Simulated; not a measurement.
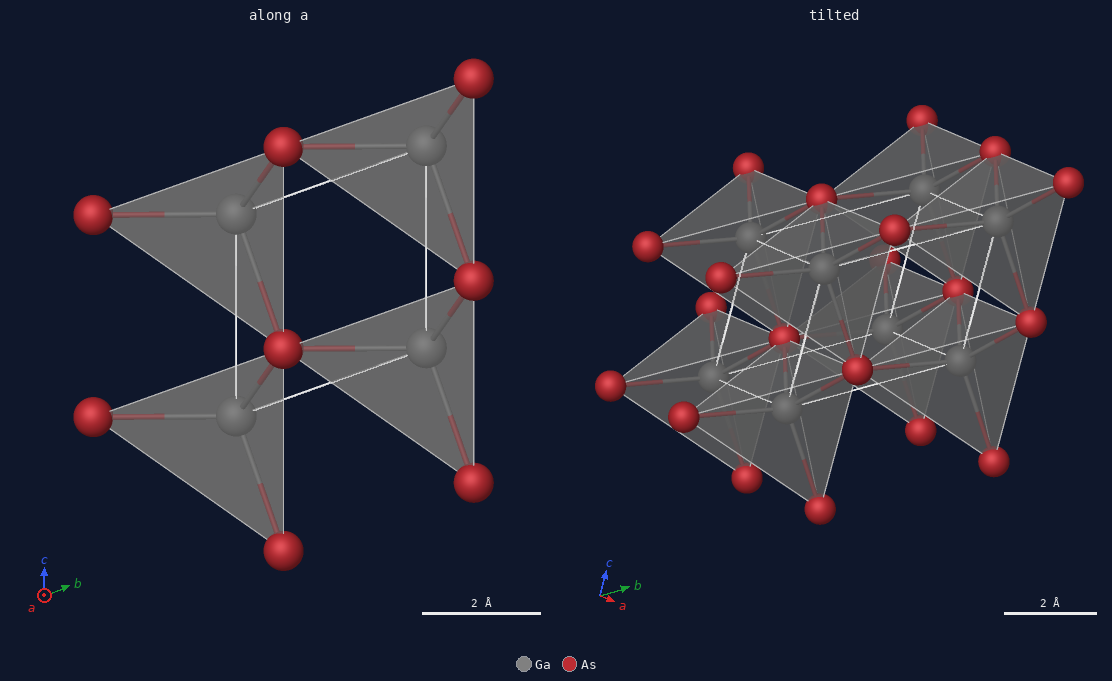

Polyhedral drawing of the structure, looking along the a axis and slightly off an axis. One simulation cell is framed, with atoms on its boundary repeated. Some neighbours outside the box are added.

Input deck:
```yaml
crystal:
  lattice:
    - [0.0273834546, 2.832137699, 2.832137699]
    - [2.832137699, 0.0273834546, 2.832137699]
    - [2.832137699, 2.832137699, 0.0273834546]
  atoms:
    - { symbol: Ga, position: [0.0006454996, 0.0006454996, 0.0006454996] }
    - { symbol: As, position: [0.2493545004, 0.2493545004, 0.2493545004] }
kpoints:
  mp_grid: { grid: [8, 8, 8] }
  band_path:
    path:
      - [0.0, 0.0, 0.0]
      - [-0.5, -0.5, 0.0]
      - [-0.375, -0.375, 0.25]
      - [-0.375, 0.0, 0.375]
      - [0.0, 0.0, 0.5]
      - [-0.5, -0.25, 0.25]
    npoints: 1
hamiltonian:
  xc: r2scan
scf:
  occupations: { method: fermi_dirac, width: 0.02 }
  n_extra_bands: 8
magnetization:
  noncollinear: true
  spin_orbit: true
output:
  forces: true
  stress: true
  eigenvalues: true
```

The calculation used an electronic-structure code, DFT, r2SCAN with spin-orbit coupling, plane waves, PAW, with plane waves up to 500 eV, an 8×8×8 sampling of the Brillouin zone, Fermi-Dirac smearing of 0.02 eV, no moments seeded, so the run stays non-magnetic, spinor wavefunctions.

What does the calculation say: metal or gapped?

Answer. A semiconductor at this level, with a gap of 0.93 eV, direct.

Would the cell expand or shrink if it could?

Answer. The computed pressure is 1.2 GPa (compressed: it would expand).

The structure was taken from a structure type filled with these elements by a generator (whether the compound takes this form wasn't checked). The cell was then strained or its atoms displaced on purpose. The program was used for an electronic-structure calculation on it.

Cost: the run behind this (2 atoms in its input) took 21 s of wall time on one NVIDIA H100 GPU, with 2 threads of AMD EPYC 7R13 (Zen 3). The host was shared, so the time is rough. The program was a development build.
